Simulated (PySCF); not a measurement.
# SnBr: the SCF solver's settings, part 4 of 4

PySCF 2.14.0; each run moves one setting of the base script, with the edits that it forces.

**6. Level shift 0.5 hartree**

Variant 4 changes level shift: none → 0.5 hartree.

input.py

```python
from pyscf import gto, scf, mcscf, mrpt

mol = gto.M(
    atom='Sn 0 0 0; Br 0 0 2.465',
    basis='sto-3g',
    charge=0,
    spin=1,
    verbose=4,
)
mf = scf.ROHF(mol)
mf.level_shift = 0.5
mf.kernel()
mc = mcscf.CASSCF(mf, 4, 5)
mc.kernel()
mc.analyze()
mrpt.NEVPT(mc).kernel()
mf.dip_moment()
print('orbital energies (hartree):', mf.mo_energy[..., max(0, mol.nelec[1]-3):mol.nelec[0]+3].round(4))
```

On the command line:

```bash
python input.py
```

The log of the run:

```text
[... 24 set-up lines left out, the same as in an earlier log ...]
level_shift factor = 0.5
[... 11 set-up lines left out, the same as in an earlier log ...]
init E= -8487.06806974712

WARN: HOMO -0.0481584659297927 >= LUMO -0.0481584659297069

cycle= 1 E= -8507.9432579458  delta_E= -20.9  |g|= 0.259  |ddm|=  1.5
  HOMO = 0.262416931086073  LUMO = 0.637782122799341  gap/eV = 10.21421
cycle= 2 E= -8507.96579143308  delta_E= -0.0225  |g|= 0.0862  |ddm|= 0.246
  HOMO = 0.276771200254133  LUMO = 0.651526163450047  gap/eV = 10.19760
cycle= 3 E= -8507.97043720083  delta_E= -0.00465  |g|= 0.041  |ddm|= 0.121
  HOMO = 0.282014577844971  LUMO = 0.6568380935859  gap/eV = 10.19947
cycle= 4 E= -8507.97179737675  delta_E= -0.00136  |g|= 0.0204  |ddm|= 0.0722
  HOMO = 0.282163683703751  LUMO = 0.657272755752813  gap/eV = 10.20724
cycle= 5 E= -8507.97215849573  delta_E= -0.000361  |g|= 0.00947  |ddm|= 0.0397
  HOMO = 0.282460652064354  LUMO = 0.657529842093373  gap/eV = 10.20615
cycle= 6 E= -8507.97223650151  delta_E= -7.8e-05  |g|= 0.00453  |ddm|= 0.0183
  HOMO = 0.282412959525952  LUMO = 0.657524445785341  gap/eV = 10.20730
cycle= 7 E= -8507.97225486742  delta_E= -1.84e-05  |g|= 0.0021  |ddm|= 0.00913
  HOMO = 0.282420420153391  LUMO = 0.657528900147777  gap/eV = 10.20722
cycle= 8 E= -8507.97225882458  delta_E= -3.96e-06  |g|= 0.000981  |ddm|= 0.00423
  HOMO = 0.282411789499263  LUMO = 0.657522182140522  gap/eV = 10.20727
cycle= 9 E= -8507.97225971412  delta_E= -8.9e-07  |g|= 0.000458  |ddm|= 0.00203
  HOMO = 0.282410451866701  LUMO = 0.657521278945518  gap/eV = 10.20729
cycle= 10 E= -8507.97225991383  delta_E= -2e-07  |g|= 0.000214  |ddm|= 0.000968
  HOMO = 0.282409934594865  LUMO = 0.657521504657112  gap/eV = 10.20731
cycle= 11 E= -8507.97225995906  delta_E= -4.52e-08  |g|= 9.99e-05  |ddm|= 0.000465
  HOMO = 0.282409744920128  LUMO = 0.657521381151707  gap/eV = 10.20731
cycle= 12 E= -8507.97225996917  delta_E= -1.01e-08  |g|= 4.67e-05  |ddm|= 0.000221
  HOMO = 0.282409518966011  LUMO = 0.657521216657366  gap/eV = 10.20731
cycle= 13 E= -8507.97225997148  delta_E= -2.3e-09  |g|= 2.19e-05  |ddm|= 0.000105
  HOMO = 0.282409459795793  LUMO = 0.657521183963625  gap/eV = 10.20731
cycle= 14 E= -8507.97225997201  delta_E= -5.33e-10  |g|= 1.04e-05  |ddm|= 5.04e-05
  HOMO = 0.0324089886767866  LUMO = 0.157520444746373  gap/eV = 3.40446
Extra cycle  E= -8507.97225997213  delta_E= -1.22e-10  |g|= 3.79e-06  |ddm|= 2.94e-05
converged SCF energy = -8507.97225997213

******** <class 'pyscf.mcscf.mc1step.CASSCF'> ********
CAS (3e+2e, 4o), ncore = 40, nvir = 1
max_cycle_macro = 50
max_cycle_micro = 4
conv_tol = 1e-07
conv_tol_grad = None
orbital rotation max_stepsize = 0.02
orbital rotation threshold for CI restart = 0.01
augmented hessian ah_max_cycle = 30
augmented hessian ah_conv_tol = 1e-12
augmented hessian ah_linear dependence = 1e-14
augmented hessian ah_level shift = 1e-08
augmented hessian ah_start_tol = 2.5
augmented hessian ah_start_cycle = 3
augmented hessian ah_grad_trust_region = 3
kf_trust_region = 3
kf_interval = 4
ci_response_space = 4
ci_grad_trust_region = 3
with_dep4 0
natorb = False
canonicalization = True
sorting_mo_energy = False
ao2mo_level = 2
internal_rotation = False
******** <class 'pyscf.fci.direct_spin1.FCISolver'> ********
max. cycles = 50
conv_tol = 1e-08
davidson only = False
linear dependence = 1e-12
level shift = 0.001
max iter space = 12
nroots = 1
pspace_size = 400
spin = None
CASCI E = -8507.97739763427  S^2 = 0.7500000
Set conv_tol_grad to 0.000316228
macro iter   1 ( 21 JK    4 micro), CASSCF E = -8507.98045463968  dE = -3.05700540e-03  S^2 = 0.7500000
               |grad[o]|=0.00957  |grad[c]|=0.0109  |ddm|=0.00871  |maxRot[o]|=0.159
macro iter   2 ( 21 JK    4 micro), CASSCF E = -8507.98343187867  dE = -2.97723899e-03  S^2 = 0.7500000
               |grad[o]|=0.0101  |grad[c]|=0.00874  |ddm|=0.00985  |maxRot[o]|=0.165
macro iter   3 ( 21 JK    4 micro), CASSCF E = -8507.98478328344  dE = -1.35140477e-03  S^2 = 0.7500000
               |grad[o]|=0.00809  |grad[c]|=0.0118  |ddm|=0.00572  |maxRot[o]|=0.107
macro iter   4 ( 12 JK    3 micro), CASSCF E = -8507.98552290238  dE = -7.39618945e-04  S^2 = 0.7500000
               |grad[o]|=0.00587  |grad[c]|=0.0117  |ddm|=0.00522  |maxRot[o]|=0.105
macro iter   5 (  7 JK    2 micro), CASSCF E = -8507.98577373714  dE = -2.50834755e-04  S^2 = 0.7500000
               |grad[o]|=0.00329  |grad[c]|=0.0072  |ddm|=0.00544  |maxRot[o]|=0.0699
macro iter   6 (  8 JK    2 micro), CASSCF E = -8507.98577357721  dE =  1.59925548e-07  S^2 = 0.7500000
               |grad[o]|=0.000879  |grad[c]|=0.00256  |ddm|=0.00194  |maxRot[o]|=0.0365
macro iter   7 ( 21 JK    4 micro), CASSCF E = -8507.98577552572  dE = -1.94850691e-06  S^2 = 0.7500000
               |grad[o]|=0.000411  |grad[c]|=0.00105  |ddm|=9.58e-05  |maxRot[o]|=0.0282
macro iter   8 (  7 JK    2 micro), CASSCF E = -8507.98579043686  dE = -1.49111420e-05  S^2 = 0.7500000
               |grad[o]|=0.000321  |grad[c]|=0.00181  |ddm|=0.00093  |maxRot[o]|=0.0383
macro iter   9 (  3 JK    1 micro), CASSCF E = -8507.98579226971  dE = -1.83285010e-06  S^2 = 0.7500000
               |grad[o]|=0.000121  |grad[c]|=0.000285  |ddm|=0.000119  |maxRot[o]|=0.0148
macro iter  10 (  3 JK    1 micro), CASSCF E = -8507.98579237276  dE = -1.03047569e-07  S^2 = 0.7500000
               |grad[o]|=3.35e-05  |grad[c]|=2.95e-05  |ddm|=1.18e-05  |maxRot[o]|=0.00441
macro iter  11 (  1 JK    1 micro), CASSCF E = -8507.98579237276  dE = -5.45696821e-12  S^2 = 0.7500000
               |grad[o]|=2.33e-06  |grad[c]|=2.23e-06  |ddm|=2.25e-06  |maxRot[o]|=    0
1-step CASSCF converged in  11 macro (125 JK  28 micro) steps
CASSCF canonicalization
Density matrix diagonal elements [1.99863111 1.9473147  1.         0.05405419]
CASSCF energy = -8507.98579237276
CASCI E = -8507.98579237276  E(CI) = -3.94240982001975  S^2 = 0.7500000
Natural occ [1.9986324 1.9473147 1.        0.0540529]
Natural orbital (expansion on meta-Lowdin AOs) in CAS space
               #1        #2        #3        #4
0 Sn 1s         -0.00000   0.00114   0.00000  -0.00000
0 Sn 2s          0.00000  -0.00376  -0.00000   0.00000
0 Sn 3s          0.00000   0.00924   0.00000  -0.00000
0 Sn 4s          0.00000  -0.04207  -0.00000   0.00000
0 Sn 5s         -0.00000   0.94211   0.00000  -0.00000
0 Sn 2px        -0.00002  -0.00000  -0.00143  -0.00006
0 Sn 2py        -0.00038  -0.00000   0.00006  -0.00143
0 Sn 2pz         0.00000   0.00055   0.00000   0.00000
0 Sn 3px        -0.00000   0.00000   0.00291   0.00013
0 Sn 3py        -0.00001   0.00000  -0.00013   0.00295
0 Sn 3pz        -0.00000  -0.00046  -0.00000  -0.00000
0 Sn 4px         0.00000  -0.00000  -0.02515  -0.00114
0 Sn 4py         0.00003  -0.00000   0.00109  -0.02619
0 Sn 4pz         0.00000   0.00956   0.00000   0.00000
0 Sn 5px         0.00937   0.00000   0.98221   0.04226
0 Sn 5py         0.21611   0.00000  -0.04257   0.97506
0 Sn 5pz        -0.00000  -0.31594   0.00000  -0.00000
0 Sn 3dxy        0.00000  -0.00004   0.00000   0.00000
0 Sn 3dyz        0.00066   0.00000   0.00000  -0.00011
0 Sn 3dz^2      -0.00000   0.00002  -0.00000   0.00000
0 Sn 3dxz        0.00003   0.00000  -0.00009  -0.00000
0 Sn 3dx2-y2    -0.00000   0.00043   0.00000  -0.00000
0 Sn 4dxy       -0.00000   0.00241  -0.00000  -0.00000
0 Sn 4dyz       -0.03119  -0.00000  -0.00013   0.00338
0 Sn 4dz^2       0.00000  -0.01462   0.00000  -0.00000
0 Sn 4dxz       -0.00135  -0.00000   0.00294   0.00015
0 Sn 4dx2-y2     0.00000  -0.02772  -0.00000   0.00000
1 Br 1s          0.00000   0.00008  -0.00000  -0.00000
1 Br 2s          0.00000  -0.00112  -0.00000   0.00000
1 Br 3s         -0.00000  -0.00567  -0.00000   0.00000
1 Br 4s         -0.00000  -0.06059  -0.00000   0.00000
1 Br 2px         0.00006   0.00000  -0.00027  -0.00001
1 Br 2py         0.00134   0.00000   0.00001  -0.00032
1 Br 2pz         0.00000   0.00015   0.00000  -0.00000
1 Br 3px        -0.00085  -0.00000   0.00508   0.00025
1 Br 3py        -0.01972  -0.00000  -0.00022   0.00578
1 Br 3pz        -0.00000  -0.00390  -0.00000   0.00000
1 Br 4px         0.04224   0.00000  -0.18083  -0.00936
1 Br 4py         0.97469   0.00000   0.00784  -0.21593
1 Br 4pz         0.00000   0.07703   0.00000  -0.00000
1 Br 3dxy       -0.00000  -0.00001   0.00000   0.00000
1 Br 3dyz       -0.00606   0.00000  -0.00020   0.00463
1 Br 3dz^2      -0.00000  -0.00342  -0.00000   0.00000
1 Br 3dxz       -0.00026   0.00000   0.00455   0.00020
1 Br 3dx2-y2     0.00000   0.00015   0.00000  -0.00000
<mo_coeff-mcscf|mo_coeff-hf>  1      1        1.00000000
<mo_coeff-mcscf|mo_coeff-hf>  2      2        1.00000000
<mo_coeff-mcscf|mo_coeff-hf>  3      3        1.00000000
<mo_coeff-mcscf|mo_coeff-hf>  4      4        1.00000000
<mo_coeff-mcscf|mo_coeff-hf>  5      5        1.00000000
<mo_coeff-mcscf|mo_coeff-hf>  6      6        1.00000000
<mo_coeff-mcscf|mo_coeff-hf>  7      7        1.00000000
<mo_coeff-mcscf|mo_coeff-hf>  8      8        1.00000000
<mo_coeff-mcscf|mo_coeff-hf>  9      9        1.00000000
<mo_coeff-mcscf|mo_coeff-hf>  10     10       1.00000000
<mo_coeff-mcscf|mo_coeff-hf>  11     11       0.99999991
<mo_coeff-mcscf|mo_coeff-hf>  12     12       0.99999999
<mo_coeff-mcscf|mo_coeff-hf>  13     13       0.99999993
<mo_coeff-mcscf|mo_coeff-hf>  14     14       1.00000000
<mo_coeff-mcscf|mo_coeff-hf>  15     15       0.99977632
<mo_coeff-mcscf|mo_coeff-hf>  16     16       1.00000000
<mo_coeff-mcscf|mo_coeff-hf>  17     17       1.00000000
<mo_coeff-mcscf|mo_coeff-hf>  18     18       1.00000000
<mo_coeff-mcscf|mo_coeff-hf>  19     19       0.99977632
<mo_coeff-mcscf|mo_coeff-hf>  20     20       0.99999998
<mo_coeff-mcscf|mo_coeff-hf>  21     21       0.99999995
<mo_coeff-mcscf|mo_coeff-hf>  22     22       0.99999904
<mo_coeff-mcscf|mo_coeff-hf>  23     23       1.00000000
<mo_coeff-mcscf|mo_coeff-hf>  24     24       0.99999585
<mo_coeff-mcscf|mo_coeff-hf>  25     25       0.99997939
<mo_coeff-mcscf|mo_coeff-hf>  26     26       0.99999697
<mo_coeff-mcscf|mo_coeff-hf>  27     27       0.99999974
<mo_coeff-mcscf|mo_coeff-hf>  28     28       0.99999690
<mo_coeff-mcscf|mo_coeff-hf>  29     29       0.99997320
<mo_coeff-mcscf|mo_coeff-hf>  30     30       1.00000000
<mo_coeff-mcscf|mo_coeff-hf>  31     31       1.00000000
<mo_coeff-mcscf|mo_coeff-hf>  32     32       0.99999942
<mo_coeff-mcscf|mo_coeff-hf>  33     33       0.99950548
<mo_coeff-mcscf|mo_coeff-hf>  34     34       0.99996913
<mo_coeff-mcscf|mo_coeff-hf>  35     35       1.00000000
<mo_coeff-mcscf|mo_coeff-hf>  36     36       0.99756307
<mo_coeff-mcscf|mo_coeff-hf>  37     37       0.99999971
<mo_coeff-mcscf|mo_coeff-hf>  38     38       0.99569128
<mo_coeff-mcscf|mo_coeff-hf>  39     39       0.80439300
<mo_coeff-mcscf|mo_coeff-hf>  39     42      -0.59389218
<mo_coeff-mcscf|mo_coeff-hf>  40     40       0.99999995
<mo_coeff-mcscf|mo_coeff-hf>  41     41       0.99992157
<mo_coeff-mcscf|mo_coeff-hf>  42     39       0.59093507
<mo_coeff-mcscf|mo_coeff-hf>  42     42       0.80253322
<mo_coeff-mcscf|mo_coeff-hf>  43     43       0.99999996
<mo_coeff-mcscf|mo_coeff-hf>  44     44       0.99999970
<mo_coeff-mcscf|mo_coeff-hf>  45     45       0.99998516
** Largest CI components **
  [alpha occ-orbitals] [beta occ-orbitals]            CI coefficient
  [0 1 2]              [0 1]                          -0.986301087431
  [0 2 3]              [0 3]                          -0.162304187674
 ** Mulliken pop on meta-lowdin orthogonal AOs  **
 ** Mulliken pop  **
pop of  0 Sn 1s           2.00000
pop of  0 Sn 2s           2.00000
pop of  0 Sn 3s           1.99997
pop of  0 Sn 4s           1.99989
pop of  0 Sn 5s           1.85597
pop of  0 Sn 2px          2.00000
pop of  0 Sn 2py          2.00000
pop of  0 Sn 2pz          2.00000
pop of  0 Sn 3px          1.99999
pop of  0 Sn 3py          1.99998
pop of  0 Sn 3pz          1.99997
pop of  0 Sn 4px          1.99937
pop of  0 Sn 4py          1.99866
pop of  0 Sn 4pz          1.99929
pop of  0 Sn 5px          1.03180
pop of  0 Sn 5py          0.14804
pop of  0 Sn 5pz          0.67723
pop of  0 Sn 3dxy         2.00000
pop of  0 Sn 3dyz         2.00000
pop of  0 Sn 3dz^2        1.99999
pop of  0 Sn 3dxz         2.00000
pop of  0 Sn 3dx2-y2      2.00000
pop of  0 Sn 4dxy         2.00000
pop of  0 Sn 4dyz         1.99998
pop of  0 Sn 4dz^2        1.99378
pop of  0 Sn 4dxz         1.99999
pop of  0 Sn 4dx2-y2      1.99996
pop of  1 Br 1s           2.00000
pop of  1 Br 2s           1.99998
pop of  1 Br 3s           1.99982
pop of  1 Br 4s           1.94597
pop of  1 Br 2px          2.00000
pop of  1 Br 2py          2.00000
pop of  1 Br 2pz          2.00000
pop of  1 Br 3px          1.99997
pop of  1 Br 3py          1.99993
pop of  1 Br 3pz          1.99945
pop of  1 Br 4px          1.96713
pop of  1 Br 4py          1.90791
pop of  1 Br 4pz          1.47653
pop of  1 Br 3dxy         2.00000
pop of  1 Br 3dyz         1.99996
pop of  1 Br 3dz^2        1.99952
pop of  1 Br 3dxz         1.99998
pop of  1 Br 3dx2-y2      2.00000
 ** Mulliken atomic charges  **
charge of    0Sn =      0.29615
charge of    1Br =     -0.29615
Mulliken spin population analysis on meta-Lowdin AOs:
 ** Mulliken pop on meta-lowdin orthogonal AOs  **
 ** Mulliken pop  **
pop of  0 Sn 1s          -0.00000
pop of  0 Sn 2s          -0.00000
pop of  0 Sn 3s          -0.00000
pop of  0 Sn 4s          -0.00000
pop of  0 Sn 5s           0.00000
pop of  0 Sn 2px          0.00000
pop of  0 Sn 2py          0.00000
pop of  0 Sn 2pz         -0.00000
pop of  0 Sn 3px          0.00001
pop of  0 Sn 3py          0.00000
pop of  0 Sn 3pz          0.00000
pop of  0 Sn 4px          0.00063
pop of  0 Sn 4py          0.00000
pop of  0 Sn 4pz         -0.00000
pop of  0 Sn 5px          0.96427
pop of  0 Sn 5py          0.00868
pop of  0 Sn 5pz          0.00000
pop of  0 Sn 3dxy         0.00000
pop of  0 Sn 3dyz        -0.00000
pop of  0 Sn 3dz^2       -0.00000
pop of  0 Sn 3dxz         0.00000
pop of  0 Sn 3dx2-y2      0.00000
pop of  0 Sn 4dxy        -0.00000
pop of  0 Sn 4dyz        -0.00000
pop of  0 Sn 4dz^2       -0.00000
pop of  0 Sn 4dxz         0.00001
pop of  0 Sn 4dx2-y2     -0.00000
pop of  1 Br 1s          -0.00000
pop of  1 Br 2s          -0.00000
pop of  1 Br 3s           0.00000
pop of  1 Br 4s           0.00000
pop of  1 Br 2px          0.00000
pop of  1 Br 2py         -0.00000
pop of  1 Br 2pz          0.00000
pop of  1 Br 3px          0.00003
pop of  1 Br 3py         -0.00000
pop of  1 Br 3pz         -0.00000
pop of  1 Br 4px          0.03267
pop of  1 Br 4py         -0.00632
pop of  1 Br 4pz         -0.00000
pop of  1 Br 3dxy        -0.00000
pop of  1 Br 3dyz        -0.00000
pop of  1 Br 3dz^2       -0.00000
pop of  1 Br 3dxz         0.00002
pop of  1 Br 3dx2-y2     -0.00000
 ** Mulliken atomic charges  **
charge of    0Sn =     49.02640
charge of    1Br =     34.97360
spop of 0 Sn 1s        -0.00000
spop of 0 Sn 2s        -0.00000
spop of 0 Sn 3s        -0.00000
spop of 0 Sn 4s        -0.00000
spop of 0 Sn 5s         0.00000
spop of 0 Sn 2px        0.00000
spop of 0 Sn 2py        0.00000
spop of 0 Sn 2pz       -0.00000
spop of 0 Sn 3px        0.00001
spop of 0 Sn 3py        0.00000
spop of 0 Sn 3pz        0.00000
spop of 0 Sn 4px        0.00063
spop of 0 Sn 4py        0.00000
spop of 0 Sn 4pz       -0.00000
spop of 0 Sn 5px        0.96427
spop of 0 Sn 5py        0.00868
spop of 0 Sn 5pz        0.00000
spop of 0 Sn 3dxy       0.00000
spop of 0 Sn 3dyz      -0.00000
spop of 0 Sn 3dz^2     -0.00000
spop of 0 Sn 3dxz       0.00000
spop of 0 Sn 3dx2-y2    0.00000
spop of 0 Sn 4dxy      -0.00000
spop of 0 Sn 4dyz      -0.00000
spop of 0 Sn 4dz^2     -0.00000
spop of 0 Sn 4dxz       0.00001
spop of 0 Sn 4dx2-y2   -0.00000
spop of 1 Br 1s        -0.00000
spop of 1 Br 2s        -0.00000
spop of 1 Br 3s         0.00000
spop of 1 Br 4s         0.00000
spop of 1 Br 2px        0.00000
spop of 1 Br 2py       -0.00000
spop of 1 Br 2pz        0.00000
spop of 1 Br 3px        0.00003
spop of 1 Br 3py       -0.00000
spop of 1 Br 3pz       -0.00000
spop of 1 Br 4px        0.03267
spop of 1 Br 4py       -0.00632
spop of 1 Br 4pz       -0.00000
spop of 1 Br 3dxy      -0.00000
spop of 1 Br 3dyz      -0.00000
spop of 1 Br 3dz^2     -0.00000
spop of 1 Br 3dxz       0.00002
spop of 1 Br 3dx2-y2   -0.00000
Mulliken atomic spins:
spin of  0Sn =      0.97360
spin of  1Br =      0.02640

******** <class 'pyscf.mrpt.nevpt2.NEVPT'> ********
NEVPT2 (3e+2e, 4o), ncore = 40, nvir = 1
root = 0
Natural occ [1.9986324 1.9473147 1.        0.0540529]
Natural orbital (expansion on meta-Lowdin AOs) in CAS space
               #1        #2        #3        #4
0 Sn 1s         -0.00000   0.00114   0.00000  -0.00000
0 Sn 2s          0.00000  -0.00376  -0.00000   0.00000
0 Sn 3s          0.00000   0.00924   0.00000  -0.00000
0 Sn 4s          0.00000  -0.04207  -0.00000   0.00000
0 Sn 5s         -0.00000   0.94211   0.00000  -0.00000
0 Sn 2px        -0.00002  -0.00000  -0.00143  -0.00006
0 Sn 2py        -0.00038  -0.00000   0.00006  -0.00143
0 Sn 2pz         0.00000   0.00055   0.00000   0.00000
0 Sn 3px        -0.00000   0.00000   0.00291   0.00013
0 Sn 3py        -0.00001   0.00000  -0.00013   0.00295
0 Sn 3pz        -0.00000  -0.00046  -0.00000  -0.00000
0 Sn 4px         0.00000  -0.00000  -0.02515  -0.00114
0 Sn 4py         0.00003  -0.00000   0.00109  -0.02619
0 Sn 4pz         0.00000   0.00956   0.00000   0.00000
0 Sn 5px         0.00937   0.00000   0.98221   0.04226
0 Sn 5py         0.21611   0.00000  -0.04257   0.97506
0 Sn 5pz        -0.00000  -0.31594   0.00000  -0.00000
0 Sn 3dxy        0.00000  -0.00004   0.00000   0.00000
0 Sn 3dyz        0.00066   0.00000   0.00000  -0.00011
0 Sn 3dz^2      -0.00000   0.00002  -0.00000   0.00000
0 Sn 3dxz        0.00003   0.00000  -0.00009  -0.00000
0 Sn 3dx2-y2    -0.00000   0.00043   0.00000  -0.00000
0 Sn 4dxy       -0.00000   0.00241  -0.00000  -0.00000
0 Sn 4dyz       -0.03119  -0.00000  -0.00013   0.00338
0 Sn 4dz^2       0.00000  -0.01462   0.00000  -0.00000
0 Sn 4dxz       -0.00135  -0.00000   0.00294   0.00015
0 Sn 4dx2-y2     0.00000  -0.02772  -0.00000   0.00000
1 Br 1s          0.00000   0.00008  -0.00000  -0.00000
1 Br 2s          0.00000  -0.00112  -0.00000   0.00000
1 Br 3s         -0.00000  -0.00567  -0.00000   0.00000
1 Br 4s         -0.00000  -0.06059  -0.00000   0.00000
1 Br 2px         0.00006   0.00000  -0.00027  -0.00001
1 Br 2py         0.00134   0.00000   0.00001  -0.00032
1 Br 2pz         0.00000   0.00015   0.00000  -0.00000
1 Br 3px        -0.00085  -0.00000   0.00508   0.00025
1 Br 3py        -0.01972  -0.00000  -0.00022   0.00578
1 Br 3pz        -0.00000  -0.00390  -0.00000   0.00000
1 Br 4px         0.04224   0.00000  -0.18083  -0.00936
1 Br 4py         0.97469   0.00000   0.00784  -0.21593
1 Br 4pz         0.00000   0.07703   0.00000  -0.00000
1 Br 3dxy       -0.00000  -0.00001   0.00000   0.00000
1 Br 3dyz       -0.00606   0.00000  -0.00020   0.00463
1 Br 3dz^2      -0.00000  -0.00342  -0.00000   0.00000
1 Br 3dxz       -0.00026   0.00000   0.00455   0.00020
1 Br 3dx2-y2     0.00000   0.00015   0.00000  -0.00000
<CAS-nat-orb|mo-hf>  41     41       0.99992124
<CAS-nat-orb|mo-hf>  42     39       0.59093507
<CAS-nat-orb|mo-hf>  42     42       0.80253322
<CAS-nat-orb|mo-hf>  43     43       0.99999996
<CAS-nat-orb|mo-hf>  44     44       0.99999938
Sr    (-1)',   E = -0.00079255378166
Si    (+1)',   E = -0.00045188076559
Sijrs (0)  ,   E = -0.00403767437088
Sijr  (+1) ,   E = -0.00123616019978
Srsi  (-1) ,   E = -0.00019957237405
Srs   (-2) ,   E = -0.00162723346525
Sij   (+2) ,   E = -0.00016619072916
Sir   (0)' ,   E = -0.00386301335977
Nevpt2 Energy = -0.012374279046137
Dipole moment(X, Y, Z, Debye): -0.00000,  0.00000, -2.41836
orbital energies (hartree): [-0.2947 -0.2921 -0.2402  0.0324  0.1575  0.3328]
```

Wall time 4.6 s (1 thread, shared host).

This run: E(SCF) = -8507.972260 Eh (no change), 14 cycles, E(CAS) − E(SCF) = -0.01353 Eh, NEVPT2 = -0.01237 Eh, μ = 2.42 D (of the SCF density).

Natural occupations of the active orbitals: 2.00, 1.95, 1.00, 0.05. All lie within 0.1 of a whole number.

**7. All runs together**

What follows sums up all 4 parts.

```csv
run,E(SCF) (hartree),from base (eV),cycles,SCF dipole (D),after the SCF
base,-8507.972260,0,8,2.42,"NEVPT2 correlation -0.705 eV (from the SCF energy, the CASSCF gain included)"
smearing width 0.001 hartree (poor choice),-8507.849893,not comparable,10,2.26,n/a
second-order solver on,-8507.972260,0.0000,3 macro,2.42,"NEVPT2 correlation -0.705 eV (from the SCF energy, the CASSCF gain included)"
level shift 1 hartree,-8507.972260,0.0000,21,2.42,"NEVPT2 correlation -0.705 eV (from the SCF energy, the CASSCF gain included)"
level shift 0.5 hartree,-8507.972260,0.0000,14,2.42,"NEVPT2 correlation -0.705 eV (from the SCF energy, the CASSCF gain included)"
```

Wall time on 1 thread, shared host, start-up included: base 4.7 s; smearing width 0.001 hartree (poor choice) 1.5 s; second-order solver on 4.5 s; level shift 1 hartree 4.7 s; level shift 0.5 hartree 4.6 s.

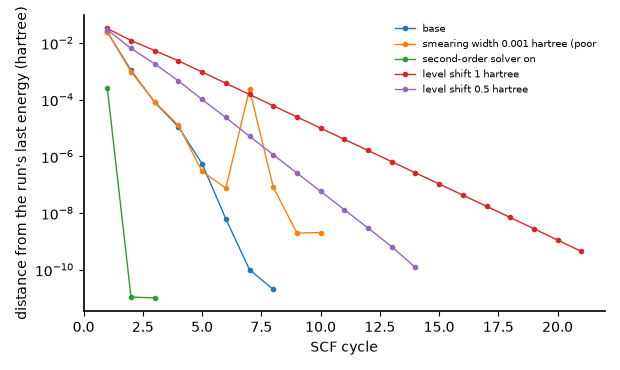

Convergence of the SCF energy, run by run.

**Reading.** No change of the SCF energy comes from second-order solver on or level shift 1 hartree or level shift 0.5 hartree. The base needs 8 cycles and the run with level shift 1 hartree needs 21. Rows marked «poor choice» come from settings spoiled on purpose.
